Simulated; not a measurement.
# Resistivity from frozen vibrations: Ag(111) with 4 thermally displaced layers, 2x2

How much do lattice vibrations at 800 K scatter the electrons of Ag? Layers with random displacements are laid between perfect leads, and the resistance is followed against their length.

Main program and level: unnamed code; plane-wave DFT, PBE, PAW files; ballistic transport by layer matching (Landauer), zero bias; PAW set soft_1.

## (1) The starting structure

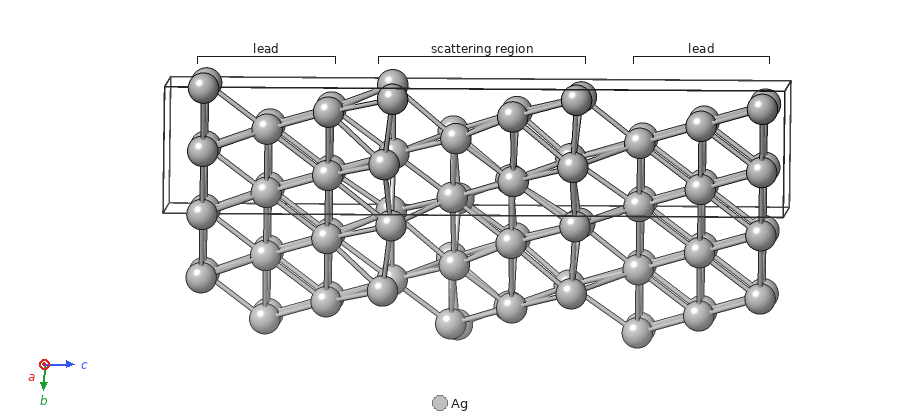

The cell as given, from the side, with the c axis across the page (silver light grey). 1×2×1 cells are drawn.

The cell holds 40 atoms: 40 Ag. Cell: a = 5.779 Å, b = 5.779 Å, c = 23.651 Å, α = 93.5°, β = 86.5°, γ = 120.0°. It derives from Ag. Regions: lead, 24 atoms (24 Ag); scattering region, 16 atoms (16 Ag). The structure is stacked along c, and the current runs across the ab planes.

## (2) With 4 displaced layers

Each atom of 4 layers is moved at random, by amounts drawn from a normal law 0.1462 Å wide in each direction from the Debye model (225 K) at 800 K. The layers about the cell's end stay perfect and serve as the lead. Disorder leaves little or no symmetry, which makes such runs dear. Energies from -0.05 to 0.05 eV in steps of 0.05 eV are too few for the program's thermal sum, so it prints no conductance; for a metal the transmission near the Fermi level serves, at a fraction of the cost.

The input, input.yaml:

```yaml
crystal:
  lattice:
    - [5.7787594586, 0.0, 0.0]
    - [-2.8893797293, 5.0045524935, 0.0]
    - [1.4446898646, -0.8340920822, 23.5916866996]
  atoms:
    - { symbol: Ag, position: [0.9916666667, 0.0083333333, 0.05] }
    - { symbol: Ag, position: [0.9916666667, 0.5083333333, 0.05] }
    - { symbol: Ag, position: [0.4916666667, 0.0083333333, 0.05] }
    - { symbol: Ag, position: [0.4916666667, 0.5083333333, 0.05] }
    - { symbol: Ag, position: [0.1416666667, 0.3583333333, 0.15] }
    - { symbol: Ag, position: [0.1416666667, 0.8583333333, 0.15] }
    - { symbol: Ag, position: [0.6416666667, 0.3583333333, 0.15] }
    - { symbol: Ag, position: [0.6416666667, 0.8583333333, 0.15] }
    - { symbol: Ag, position: [0.2916666667, 0.2083333333, 0.25] }
    - { symbol: Ag, position: [0.2916666667, 0.7083333333, 0.25] }
    - { symbol: Ag, position: [0.7916666667, 0.2083333333, 0.25] }
    - { symbol: Ag, position: [0.7916666667, 0.7083333333, 0.25] }
    - { symbol: Ag, position: [0.9560058747, 0.0896545048, 0.3545947894] }
    - { symbol: Ag, position: [0.984864054, 0.6043690465, 0.342530512] }
    - { symbol: Ag, position: [0.4066326514, 0.0196486119, 0.3493323789] }
    - { symbol: Ag, position: [0.4660973578, 0.558204356, 0.3530724111] }
    - { symbol: Ag, position: [0.0464188725, 0.4116921788, 0.4443806926] }
    - { symbol: Ag, position: [0.1485453927, 0.9352164408, 0.4558820511] }
    - { symbol: Ag, position: [0.5984740129, 0.4269129596, 0.4540762055] }
    - { symbol: Ag, position: [0.5758101431, 0.893687752, 0.4492888821] }
    - { symbol: Ag, position: [0.2179650288, 0.2406814571, 0.5482442415] }
    - { symbol: Ag, position: [0.2360811679, 0.7790677649, 0.540110848] }
    - { symbol: Ag, position: [0.7539264081, 0.2394982525, 0.5466174241] }
    - { symbol: Ag, position: [0.7056468498, 0.7538646153, 0.5484655202] }
    - { symbol: Ag, position: [0.888617497, 0.0928398646, 0.6505809016] }
    - { symbol: Ag, position: [0.9442603385, 0.6196868291, 0.646445488] }
    - { symbol: Ag, position: [0.4132808997, 0.1051846186, 0.6536795722] }
    - { symbol: Ag, position: [0.4034480912, 0.5949179245, 0.6380401792] }
    - { symbol: Ag, position: [0.0416666667, 0.4583333333, 0.75] }
    - { symbol: Ag, position: [0.0416666667, 0.9583333333, 0.75] }
    - { symbol: Ag, position: [0.5416666667, 0.4583333333, 0.75] }
    - { symbol: Ag, position: [0.5416666667, 0.9583333333, 0.75] }
    - { symbol: Ag, position: [0.1916666667, 0.3083333333, 0.85] }
    - { symbol: Ag, position: [0.1916666667, 0.8083333333, 0.85] }
    - { symbol: Ag, position: [0.6916666667, 0.3083333333, 0.85] }
    - { symbol: Ag, position: [0.6916666667, 0.8083333333, 0.85] }
    - { symbol: Ag, position: [0.8416666667, 0.1583333333, 0.95] }
    - { symbol: Ag, position: [0.8416666667, 0.6583333333, 0.95] }
    - { symbol: Ag, position: [0.3416666667, 0.1583333333, 0.95] }
    - { symbol: Ag, position: [0.3416666667, 0.6583333333, 0.95] }
kpoints:
  mp_grid: { grid: [4, 4, 1] }
hamiltonian:
  xc: pbe
  pseudopotentials: { kind: paw, paw: { folder: soft_1 } }
scf:
  occupations: { method: fermi_dirac, width: 0.1 }
output:
  transmission: { leads: [[0, 4]], kmesh: [8, 8], e_range: [-0.05, 0.05], de: 0.05 }
  write_potential: true
  write_density: true
  volumetric_format: npy
  elf: true
```

Run with:

```console
$ dft run input.yaml --threads 4 --pin off --max-ram 15360MiB --backend cpu --events-out ev --progress --plain --runs-dir out
```

Numbers of over 12 decimals in the logs are rounded to 6 here.

The program printed:

```text
Engine: dft, x86_64-unknown-linux-gnu
Pseudopotentials: kind: paw
Pseudopotential: Ag, paw, valence charge 19, recommended cutoff 420 eV (normal), soft_1/Ag.paw
Functional definition: PBE
  parameter kappa = 0.804
  parameter beta = 0.066725
  exchange = pbe_x(kappa = kappa, mu = beta*pi^2/3)
  correlation = pbe_c(beta = beta)
Crystal: 40 atoms, lattice volume = 682.274 Å³
Basis set: ecut = 420 eV, 13363 PW (Γ)
Bands: 456, of which v1, the nominal top of the filled ones, is band 380 counted from 1 (379 counted from 0)
Symmetry: 1 space group operations
Space group: P1 (ITA 1), of the structure as read, at distance tolerance 8.8e-5 Å
k-points: 10 of 16 (time reversal used)
Non-local potential: Ag, projectors of the file, l = 0: 3, l = 1: 2, l = 2: 2, l = 3: 1
PAW form: soft (Blöchl's): semilocal exchange-correlation on the pseudo side does not see the compensation charge
PAW one-centre angular grid: Ag, 590 points (default); XC on 64 Gauss nodes
Initial density: superposition of atomic densities (chi_scale 0.1, normalization cell)
Initial wavefunctions: pseudopotential atomic-orbital guess
Functional: x = pbe(κ = 0.804, μ = 0.219515), c = pbe(β = 0.066725)
SCF iter   1: F=—  HF=-303630.920566 eV  |F-HF|=—  |Δ(HF+E_count)|=         —  Δρ=7.03e-2  dr2=3.61e1  ethr=3.10e-3  ⟨swp⟩=4.0  Hψ=13561  notcnv=0  defer=100
preconditioner: auto → Kerker (q_TF=auto, 2.778 Å⁻¹)  [metal: Δε(μ)=0.025 eV  Ē_g=10.272 eV  σ=0.100 eV  W_gap=0.06  n_scr=260 (ndim 8)  ℏωp=29.8 eV  f_vac=0.000  D(μ)=14.42/eV (n_scr^D=80)]
SCF iter   2: F=—  HF=-303622.428499 eV  |F-HF|=—  |Δ(HF+E_count)|=    8.49e0  Δρ=2.47e-2  dr2=4.50e0  ethr=3.10e-3  ⟨swp⟩=2.5  Hψ=7865  notcnv=0  defer=540
SCF iter   3: F=—  HF=-303621.297531 eV  |F-HF|=—  |Δ(HF+E_count)|=    1.13e0  Δρ=9.64e-3  dr2=5.25e-1  ethr=5.92e-4  ⟨swp⟩=2.1  Hψ=6392  notcnv=0  defer=540
SCF iter   4: F=—  HF=-303621.284187 eV  |F-HF|=—  |Δ(HF+E_count)|=   1.33e-2  Δρ=2.21e-3  dr2=2.18e-2  ethr=6.91e-5  ⟨swp⟩=2.2  Hψ=7330  notcnv=0  defer=538
SCF iter   5: F=—  HF=-303621.291273 eV  |F-HF|=—  |Δ(HF+E_count)|=   7.09e-3  Δρ=4.06e-4  dr2=1.31e-3  ethr=2.87e-6  ⟨swp⟩=2.0  Hψ=6218  notcnv=0  defer=538
SCF iter   6: F=—  HF=-303621.291675 eV  |F-HF|=—  |Δ(HF+E_count)|=   4.01e-4  Δρ=2.45e-4  dr2=9.19e-4  ethr=1.72e-7  ⟨swp⟩=2.0  Hψ=7826  notcnv=0  defer=538
SCF iter   7: F=—  HF=-303621.291607 eV  |F-HF|=—  |Δ(HF+E_count)|=   6.73e-5  Δρ=5.28e-5  dr2=5.36e-5  ethr=1.21e-7  ⟨swp⟩=2.0  Hψ=7284  notcnv=0  defer=538
SCF iter   8: F=—  HF=-303621.291754 eV  |F-HF|=—  |Δ(HF+E_count)|=   1.46e-4  Δρ=2.13e-5  dr2=8.50e-6  ethr=7.05e-9  ⟨swp⟩=1.0  Hψ=4022  notcnv=0  defer=538
SCF iter   9: F=—  HF=-303621.291753 eV  |F-HF|=—  |Δ(HF+E_count)|=   2.77e-7  Δρ=5.45e-6  dr2=1.12e-6  ethr=1.12e-9  ⟨swp⟩=2.1  Hψ=6604  notcnv=0  defer=538
SCF iter  10: F=—  HF=-303621.291753 eV  |F-HF|=—  |Δ(HF+E_count)|=   1.20e-8  Δρ=2.98e-6  dr2=1.53e-7  ethr=1.48e-10  ⟨swp⟩=1.0  Hψ=4022  notcnv=0  defer=538
SCF iter  11: F=-303621.291753 eV  HF=-303621.291753 eV  |F-HF|=4.89e-8  |Δ(HF+E_count)|=   5.53e-9  Δρ=1.43e-6  dr2=5.13e-8  ethr=1.32e-11  ⟨swp⟩=7.7  Hψ=16238  notcnv=0
SCF 1 converged in 11 iterations: F = -303621.291753 eV  dr2 = 5.13e-8
  greatest PAW one-centre occupation: 1.001 electrons in one spin orbital (limit 2), on the Ag atom at site 19 (counted from 0), in its partial waves of l = 0
transmission: 108 of 1020 steps passed
transmission: 207 of 1020 steps passed
[...]
transmission: 1020 of 1020 steps passed
SCF converged after 11 iterations
Free energy (F): -303621.291753 eV
Harris-Foulkes:  -303621.291753 eV  (|F-HF|=4.89e-8)
Internal energy: -303620.855831 eV  (E = F + TS)
E sigma→0 (E₀):  -303621.073792 eV
Entropy (-TS):   -0.435922 eV (-10.898 meV/atom)
Fermi energy:    17.236603 eV
--- Per-component energies (eV) ---
  E_band       = -9467.130715
  E_kinetic    = 18725.764826
  E_local      = -84142.713143  (includes V_loc(G=0)·N_el)
  E_nonlocal   = 1268.774414
  E_hartree    = 41375.792029
  E_xc         = -6372.108457
  E_vxc        = -8066.662605  (∫ρ·V_xc dr)
  E_paw        = -158215.301079  (= ΣΔE_a)
  E_vpaw       = -20003.878521  (= ΣTr[D̂ρ^β])
  E_aug_tail   = 0.014973  (compensation charges beyond the density's cutoff)
  E_ewald      = -116261.079396
  E_smearing   = -0.435922  (= −TS)
  E_closure    = -0.000000  (closes the sum)
  Σ components = -303621.291753   (vs F -303621.291753, Δ=0.00e0)
--- Band table (eV; the first three rows and the last of 10) ---
  k-point 0: bands = [... 376 lower, 17.4022, 17.6521, 17.7090, 17.7467, 17.7908, 17.9852, 18.0708, 18.1811, ... 72 higher]
  k-point 1: bands = [... 376 lower, 16.8369, 16.8672, 16.9874, 17.0916, 17.1671, 17.3015, 17.5470, 17.7273, ... 72 higher]
  k-point 2: bands = [... 376 lower, 16.7775, 16.8518, 16.9953, 17.0134, 17.3178, 17.3502, 17.6025, 17.6497, ... 72 higher]
  k-point 9: bands = [... 376 lower, 16.8045, 16.8534, 16.9090, 16.9475, 17.5383, 17.5734, 17.5889, 17.6334, ... 72 higher]
--- Transmission ---
  basis      : 253 plane waves across, 30 finite elements along
  points     : 34, standing for a mesh of 8 x 8
  energies   : 3 from -0.050000 to 0.050000 eV about the Fermi level, 0.050000 eV apart; the leads are filled to 0.000000 eV, and channels, transmission and decay are at 0.000000 eV
  crystal 0  : Ag4, at the sites [0, 4], period 2.3592 Å, over 14.16 Å; its Hamiltonian steps by up to 6.3 meV
    offset         : up to 0.0000 Å between an atom of the period and one for which it stands
    channels       : 3.234375e0 a spin
    conductance    : none, the energies end too early or step too widely for 300 K: set another output.transmission.e_range or a lower de, or, where they end at an eighth of basis.ecutwfc, a higher one
  junction   : crystal 0 to crystal 0, 0.70 to 21.93 Å
    transmission   : 3.114037e0 a spin
    conductance    : none, the energies end too early or step too widely for 300 K: set another output.transmission.e_range or a lower de, or, where they end at an eighth of basis.ecutwfc, a higher one
```

Wall time 4.3 min (4 threads of Intel Xeon Platinum 8488C (Sapphire Rapids), shared host); peak memory 6.1 GiB.

The column dr2 measures how far the density is from self-consistency, as an energy; F and HF (Harris–Foulkes) agree once it is small.

This step gave:

- free energy: -303621.2918 eV
- energy at zero smearing: -303621.0738 eV
- Fermi energy: 17.24 eV
- cell area: 28.92 Å²
- transmission per spin nearest the Fermi level: 3.114
- open channels per spin nearest the Fermi level: 3.234
- step of the lead's potential: 6.3 meV

Per spin. Transmission, zone mean against energy, zero at the Fermi level:

```tsv
energy (eV)	transmission, zone mean
-0.0500	3.10
0.0000	3.11
0.0500	3.12
```

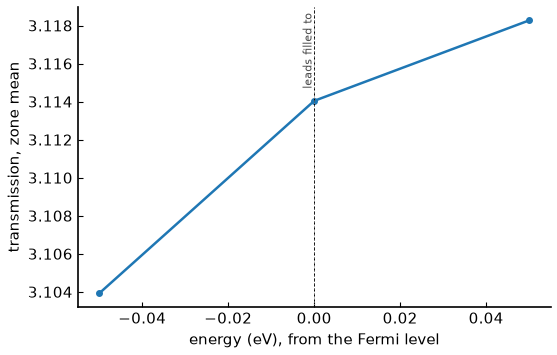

Transmission, zone mean against energy.

Per spin. The open channels, zone mean, lead stays at 3.23 for energy from -0.05 to 0.05 eV.

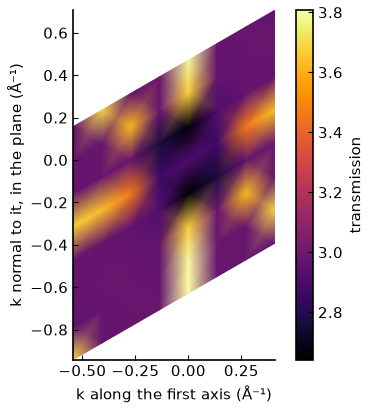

Transmission over k1 and k2. At 0.0000 eV from the Fermi level.

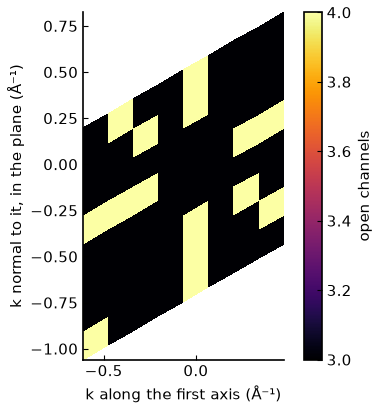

Open channels over k1 and k2. At 0.0000 eV from the Fermi level.

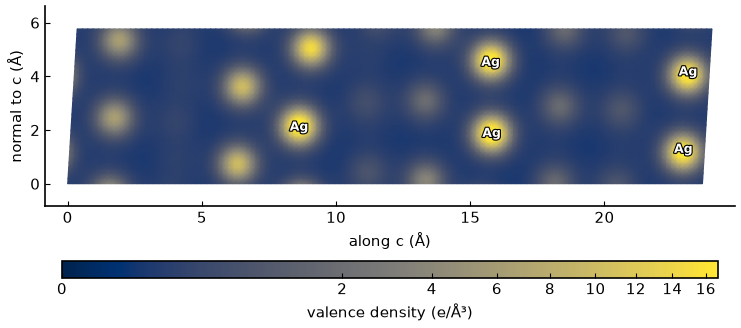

Valence density in the ca plane at fractional y = 0.620, with atoms of Ag within 0.2 Å of it. It is the smooth field of the valence electrons, not physical close to the nuclei. The map starts off the cell's origin, so that atoms lie inside it. The colour scale is stretched toward low values.

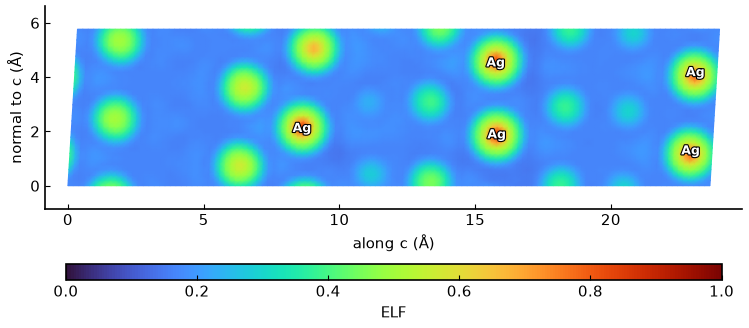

ELF in the ca plane at fractional y = 0.620, with atoms of Ag within 0.2 Å of it. It is the smooth field of the valence electrons, not physical close to the nuclei. The map starts off the cell's origin, so that atoms lie inside it.

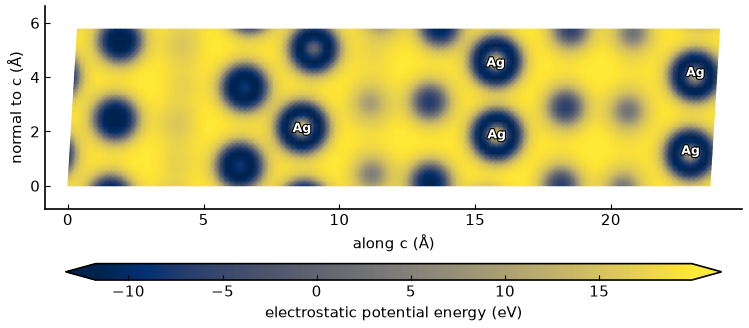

Electrostatic potential energy in the ca plane at fractional y = 0.620, with atoms of Ag within 0.2 Å of it. With pseudopotentials it is smooth inside the atoms' cores, unlike the true potential. The map starts off the cell's origin, so that atoms lie inside it.

Over the solved energies the transmission per spin lies between 3.10 and 3.12, out of 3.23 channels of the lead on average (up to 3.23).

(Part 1 of 2 ends here.)

[Logs are printed without paths, hosts, clocks, repeated set-up lines and the standing remarks that a program may print on its own settings, such as how far it seeks lower states.]

[Hosts, paths, dates, database ids (printed as entryN), source tags and the programs' standing remarks are cut or masked in the printed files.]
